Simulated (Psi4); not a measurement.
GeH2: geometry relaxation

GeH2, computed with PBE0/6-31G**, RKS, dispersion D3(BJ) (Psi4 1.11).

The atoms were displaced at random from an optimised geometry.

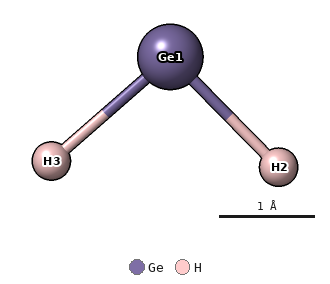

The structure as given in the input (ball-and-stick view, seen on its broad side; atoms are numbered from 1 in the order of the input). Sticks mark near contacts. Bond lengths as drawn: Ge–H 1.63 to 1.68 Å.

Results in brief

```tsv
quantity	value
outcome	converged
total energy	−2077.597703 hartree
dispersion energy	−0.000769 hartree
basis functions	45
HOMO	−6.86 eV
LUMO	−3.01 eV
dipole moment	0.22 D
hardware	1 thread of Intel Xeon (Granite Rapids), 64 GiB of memory available, shared host
wall time	13 s
peak memory	0.41 GiB
```

Input file (run.py)
```python
import numpy as np
from ase.calculators.psi4 import Psi4
from ase import Atoms
from ase.optimize import LBFGS

atoms = Atoms(['Ge', 'H', 'H'], positions=[
    [-0.507440, 0.399815, -0.358522],
    [0.809846, 0.839686, 0.487943],
    [-0.190577, -1.245312, -0.183011],
])
calc = Psi4(atoms=atoms, method='pbe0-d3(bj)', basis='6-31G**', memory='1600MB', num_threads=1, charge=0, multiplicity=1, label='psi4-calc')
calc.psi4.set_options({'df_basis_scf': 'def2-universal-jkfit'})
atoms.calc = calc

opt = LBFGS(atoms)
done = opt.run(fmax=0.02, steps=40)
print('converged:', done)
for s, p in zip(atoms.symbols, atoms.positions):
    print(f'{s:2s} {p[0]:12.6f} {p[1]:12.6f} {p[2]:12.6f}')
```

Command:
```bash
python run.py
```

Log
```
gradient() will perform analytic gradient computation.

   => Loading Basis Set <=

    Name: 6-31G**
    Role: ORBITAL
    Keyword: BASIS

   => PBE0-D3(BJ): Empirical Dispersion <=

        s6 =       1.000000
        s8 =       1.217700
        a1 =       0.414500
        a2 =       4.859300

         ---------------------------------------------------------
                                   SCF
                              RKS Reference
                        1 Threads,   1525 MiB Core
         ---------------------------------------------------------

  ==> Geometry <==

    Molecular point group: c1
    Full point group: C1

    Geometry (in Angstrom), charge = 0, multiplicity = 1:

       Center              X                  Y                   Z               Mass
    ------------   -----------------  -----------------  -----------------  -----------------
         GE          -0.021821590223     0.015144970742    -0.013662181870    73.921177761000
         H            1.276867512919     0.419785161946     0.820387058424     1.007825032230
         H            0.323685756062    -1.530626864226     0.181696182550     1.007825032230

  Running in c1 symmetry.

  Rotational constants: A =      6.78461  B =      6.53313  C =      3.32825 [cm^-1]
  Rotational constants: A = 203397.56333  B = 195858.19556  C =  99778.34721 [MHz]
  Nuclear repulsion =   21.457149197562028

  Charge       = 0
  Multiplicity = 1
  Electrons    = 34
  Nalpha       = 17
  Nbeta        = 17

  ==> Algorithm <==

  SCF Algorithm Type is DF.
  DIIS enabled.
  MOM disabled.
  Fractional occupation disabled.
  Guess Type is SAD.
  Energy threshold   = 1.00e-08
  Density threshold  = 1.00e-08
  Integral threshold = 1.00e-12

  ==> Primary Basis <==

  Basis Set: 6-31G**
    Blend: 6-31G**
    Number of shells: 18
    Number of basis functions: 45
    Number of Cartesian functions: 45
    Spherical Harmonics?: false
    Max angular momentum: 2

  ==> DFT Potential <==

   => LibXC <=

    Version 7.1.2

   => Composite Functional: PBE0-D3BJ2B <=

    PBE0-d3bj2b Hyb-GGA Exchange-Correlation Functional

    Deriv               =              1
    GGA                 =           TRUE
    Meta                =          FALSE

    Exchange Hybrid     =           TRUE
    MP2 Hybrid          =          FALSE

   => Exchange Functionals <=

    0.7500   Perdew, Burke & Ernzerhof

   => Exact (HF) Exchange <=

    0.2500               HF

   => Correlation Functionals <=

    1.0000   Perdew, Burke & Ernzerhof

   => LibXC Density Thresholds  <==

    XC_HYB_GGA_XC_PBEH:  1.00E-15

   => Molecular Quadrature <=

    Radial Scheme          =       TREUTLER
    Pruning Scheme         =           NONE
    Nuclear Scheme         =       TREUTLER

    Blocking Scheme        =         OCTREE
    BS radius alpha        =              1
    Pruning alpha          =              1
    Radial Points          =             75
    Spherical Points       =            302
    Total Points           =          65532
    Total Blocks           =            547
    Max Points             =            254
    Max Functions          =             45
    Weights Tolerance      =       1.00E-15

   => Loading Basis Set <=

    Name: DEF2-UNIVERSAL-JKFIT
    Role: JKFIT
    Keyword: DF_BASIS_SCF

  ==> Integral Setup <==

  DFHelper Memory: AOs need 0.008 GiB; user supplied 1.048 GiB.
  SCF_SUBTYPE=INCORE selected. In-core MEM_DF algorithm will be used.
  Using in-core AOs.

  ==> MemDFJK: Density-Fitted J/K Matrices <==

    J tasked:                   Yes
    K tasked:                   Yes
    wK tasked:                   No
    Memory [MiB]:              1073
    Algorithm:                 Core
    Schwarz Cutoff:           1E-12
    Mask sparsity (%):       0.0000
    Fitting Condition:        1E-10

   => Auxiliary Basis Set <=

  Basis Set: DEF2-UNIVERSAL-JKFIT
    Blend: DEF2-UNIVERSAL-JKFIT
    Number of shells: 72
    Number of basis functions: 411
    Number of Cartesian functions: 411
    Spherical Harmonics?: false
    Max angular momentum: 5

  Cached 100.0% of DFT collocation blocks in 0.069 [GiB].

  Minimum eigenvalue in the overlap matrix is 6.1075553644E-04.
  Reciprocal condition number of the overlap matrix is 1.1533752544E-04.
    Using symmetric orthogonalization.

  ==> Pre-Iterations <==

  SCF Guess: Superposition of Atomic Densities via on-the-fly atomic UHF (no occupation information).

   -------------------------
    Irrep   Nso     Nmo
   -------------------------
     A         45      45
   -------------------------
    Total      45      45
   -------------------------

  ==> Iterations <==

                           Total Energy        Delta E     RMS |[F,P]|

   @DF-RKS iter SAD: -2074.00542641027232   -2.07401e+03   0.00000e+00
   @DF-RKS iter   1: -2076.15987104301530   -2.15444e+00   6.31455e-02 DIIS/ADIIS
   @DF-RKS iter   2: -2074.08069770485599    2.07917e+00   1.08993e-01 ADIIS
   @DF-RKS iter   3: -2077.53982613676908   -3.45913e+00   1.35859e-02 DIIS/ADIIS
   @DF-RKS iter   4: -2077.59689525969361   -5.70691e-02   1.39217e-03 DIIS/ADIIS
   @DF-RKS iter   5: -2077.59767911514336   -7.83855e-04   1.25630e-04 DIIS/ADIIS
   @DF-RKS iter   6: -2077.59770224583826   -2.31307e-05   1.61365e-05 DIIS
   @DF-RKS iter   7: -2077.59770250853944   -2.62701e-07   1.69196e-06 DIIS
   @DF-RKS iter   8: -2077.59770251181908   -3.27964e-09   6.16049e-08 DIIS
   @DF-RKS iter   9: -2077.59770251183272   -1.36424e-11   2.06798e-08 DIIS
   @DF-RKS iter  10: -2077.59770251182999    2.72848e-12   1.88144e-09 DIIS
  Energy and wave function converged.

  ==> Post-Iterations <==

   Electrons on quadrature grid:
      Ntotal   =   33.9999952043 ; deviation = -4.796e-06

    Orbital Energies [Eh]
    ---------------------

    Doubly Occupied:

       1A   -399.119662     2A    -49.953344     3A    -44.440254
       4A    -44.436647     5A    -44.435817     6A     -6.308183
       7A     -4.469778     8A     -4.457822     9A     -4.454764
      10A     -1.243554    11A     -1.240203    12A     -1.237622
      13A     -1.230255    14A     -1.227505    15A     -0.532019
      16A     -0.323262    17A     -0.252072

    Virtual:

      18A     -0.110683    19A      0.047846    20A      0.082483
      21A      0.128494    22A      0.191368    23A      0.201248
      24A      0.209484    25A      0.446030    26A      0.450045
      27A      0.453847    28A      0.586257    29A      0.598813
      30A      0.932724    31A      1.083208    32A      1.172760
      33A      2.037150    34A      2.104867    35A      2.153374
      36A      2.215331    37A      2.552623    38A      2.588524
      39A      3.339112    40A      3.344139    41A      3.371943
      42A      3.392234    43A      3.472995    44A      3.950272
      45A     86.804236

    Final Occupation by Irrep:
              A
    DOCC [    17 ]
    NA   [    17 ]
    NB   [    17 ]

  @DF-RKS Final Energy: -2077.59770251182999

   => Energetics <=

    Nuclear Repulsion Energy =             21.4571491975620283
    One-Electron Energy =               -2937.4919872674304315
    Two-Electron Energy =                 898.3517513859250130
    DFT Exchange-Correlation Energy =     -59.9138463758626401
    Empirical Dispersion Energy =          -0.0007694520238637
    VV10 Nonlocal Energy =                  0.0000000000000000
    Total Energy =                      -2077.5977025118299935

Computation Completed

Properties will be evaluated at   0.000000,   0.000000,   0.000000 [a0]

Properties computed using the SCF density matrix

 Multipole Moments:

 ------------------------------------------------------------------------------------
     Multipole            Electronic (a.u.)      Nuclear  (a.u.)        Total (a.u.)
 ------------------------------------------------------------------------------------

 L = 1.  Multiply by 2.5417464519 to convert [e a0] to [Debye]
 Dipole X            :         -1.6406802            1.7050288            0.0643486
 Dipole Y            :          1.1389956           -1.1833515           -0.0443559
 Dipole Z            :         -1.0272013            1.0674939            0.0402926
 Magnitude           :                                                    0.0879299

 ------------------------------------------------------------------------------------

	total time  =          1 seconds =       0.02 minutes

         ------------------------------------------------------------
                                   SCF GRAD
         ------------------------------------------------------------

  ==> Geometry <==

    Molecular point group: c1
    Full point group: C1

    Geometry (in Angstrom), charge = 0, multiplicity = 1:

       Center              X                  Y                   Z               Mass
    ------------   -----------------  -----------------  -----------------  -----------------
         GE          -0.021821590223     0.015144970742    -0.013662181870    73.921177761000
         H            1.276867512919     0.419785161946     0.820387058424     1.007825032230
         H            0.323685756062    -1.530626864226     0.181696182550     1.007825032230

  Nuclear repulsion =   21.457149197562028

  ==> Basis Set <==

  Basis Set: 6-31G**
    Blend: 6-31G**
    Number of shells: 18
    Number of basis functions: 45
    Number of Cartesian functions: 45
    Spherical Harmonics?: false
    Max angular momentum: 2

  ==> DFJKGrad: Density-Fitted SCF Gradients <==

    Gradient:                    1
    J tasked:                  Yes
    K tasked:                  Yes
    wK tasked:                  No
    Integrals threads:           1
    Memory [MiB]:             1144
    Schwarz Cutoff:          1E-12
    Fitting Condition:       1E-10

   => Auxiliary Basis Set <=

  Basis Set: DEF2-UNIVERSAL-JKFIT
    Blend: DEF2-UNIVERSAL-JKFIT
    Number of shells: 72
    Number of basis functions: 411
    Number of Cartesian functions: 411
    Spherical Harmonics?: false
    Max angular momentum: 5

  ==> DFT Potential <==

   => LibXC <=

    Version 7.1.2

   => Composite Functional: PBE0-D3BJ2B <=

    PBE0-d3bj2b Hyb-GGA Exchange-Correlation Functional

    Deriv               =              1
    GGA                 =           TRUE
    Meta                =          FALSE

    Exchange Hybrid     =           TRUE
    MP2 Hybrid          =          FALSE

   => Exchange Functionals <=

    0.7500   Perdew, Burke & Ernzerhof

   => Exact (HF) Exchange <=

    0.2500               HF

   => Correlation Functionals <=

    1.0000   Perdew, Burke & Ernzerhof

   => LibXC Density Thresholds  <==

    XC_HYB_GGA_XC_PBEH:  1.00E-15

   => Molecular Quadrature <=

    Radial Scheme          =       TREUTLER
    Pruning Scheme         =           NONE
    Nuclear Scheme         =       TREUTLER

    Blocking Scheme        =         OCTREE
    BS radius alpha        =              1
    Pruning alpha          =              1
    Radial Points          =             75
    Spherical Points       =            302
    Total Points           =          65532
    Total Blocks           =            547
    Max Points             =            254
    Max Functions          =             45
    Weights Tolerance      =       1.00E-15

  -Total Gradient:
     Atom            X                  Y                   Z
    ------   -----------------  -----------------  -----------------
       1       -0.000187994567     0.000197724851    -0.000116621564
       2        0.000104115191    -0.000029438682     0.000065872719
       3        0.000091228360    -0.000172789945     0.000055359514

	total time  =          0 seconds =       0.00 minutes
```

Trajectory as extended XYZ (Å, eV, eV/Å), 8 frames, from step=0 to step=7
```
3
Properties=species:S:1:pos:R:3:forces:R:3 step=0 energy=-56534.25279
Ge   -0.5074    0.3998   -0.3585    0.3637  -0.7722   0.2194
H     0.8098    0.8397    0.4879   -0.2886  -0.2469  -0.1878
H    -0.1906   -1.2453   -0.1830   -0.0756   1.0196  -0.0318
3
Properties=species:S:1:pos:R:3:forces:R:3 step=1 energy=-56534.27754
Ge   -0.5072    0.3994   -0.3584    0.2185  -0.5377   0.1306
H     0.8007    0.8468    0.4823   -0.2046  -0.2366  -0.1342
H    -0.1966   -1.2202   -0.1865   -0.0145   0.7745   0.0032
3
Properties=species:S:1:pos:R:3:forces:R:3 step=2 energy=-56534.30245
Ge   -0.5068    0.3982   -0.3581   -0.1841   0.2534  -0.1133
H     0.7784    0.8619    0.4683    0.0113  -0.1882   0.0042
H    -0.2088   -1.1508   -0.1931    0.1722  -0.0647   0.1087
3
Properties=species:S:1:pos:R:3:forces:R:3 step=3 energy=-56534.30466
Ge   -0.5069    0.3984   -0.3582   -0.1066   0.1009  -0.0663
H     0.7826    0.8554    0.4708   -0.0224  -0.1824  -0.0172
H    -0.2036   -1.1608   -0.1900    0.1284   0.0820   0.0831
3
Properties=species:S:1:pos:R:3:forces:R:3 step=4 energy=-56534.30710
Ge   -0.5070    0.3986   -0.3583   -0.0514   0.0143  -0.0326
H     0.7860    0.8455    0.4728   -0.0389  -0.1562  -0.0273
H    -0.1955   -1.1639   -0.1849    0.0897   0.1424   0.0595
3
Properties=species:S:1:pos:R:3:forces:R:3 step=5 energy=-56534.31183
Ge   -0.5074    0.3990   -0.3585    0.0419  -0.0959   0.0252
H     0.7921    0.8177    0.4763   -0.0490  -0.0656  -0.0323
H    -0.1730   -1.1610   -0.1704    0.0064   0.1615   0.0067
3
Properties=species:S:1:pos:R:3:forces:R:3 step=6 energy=-56534.31327
Ge   -0.5076    0.3990   -0.3586    0.0393  -0.0649   0.0240
H     0.7925    0.8056    0.4763   -0.0270  -0.0146  -0.0174
H    -0.1634   -1.1526   -0.1642   -0.0128   0.0796  -0.0069
3
Properties=species:S:1:pos:R:3:forces:R:3 step=7 energy=-56534.31355
Ge   -0.5076    0.3990   -0.3586    0.0097  -0.0102   0.0060
H     0.7911    0.8036    0.4754   -0.0053   0.0015  -0.0034
H    -0.1621   -1.1468   -0.1633   -0.0047   0.0089  -0.0029
```

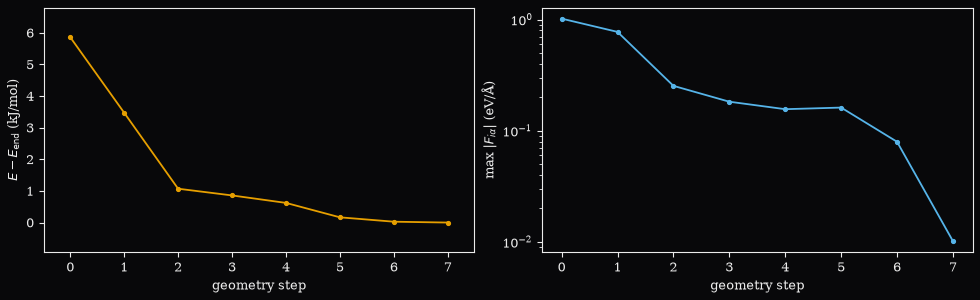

Progress of the relaxation, step by step (steps are counted from 0).

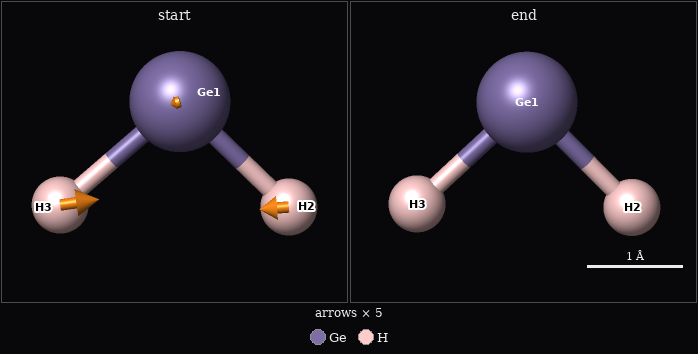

Before (left) and after (right) the relaxation, at one scale (ball-and-stick view, seen at a tilt). The orange arrows give the displacements, magnified 5 times. Over 7 geometry steps the energy falls by 5.86 kJ/mol. The largest force component goes from 1 to 0.01 eV/Å. The atom that moves furthest after the best rigid fit is H3 (0.084 Å). Largest moves by element: H 0.084 Å, Ge 0.021 Å. Distances before and after: Ge1–H3 1.685 → 1.596 Å, Ge1–H2 1.626 → 1.596 Å. Among the angles that change: H2–Ge1–H3 93.3° → 90.3°. (Atoms are counted from 1 in the order of the input.)

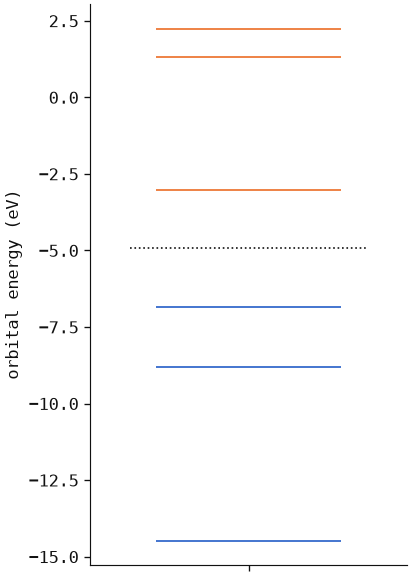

Orbital energies near the frontier; the dotted line parts filled from empty levels, and levels within 0.02 eV of each other stand side by side. Highest filled −6.86 eV, lowest empty −3.01 eV, 3.85 eV apart.
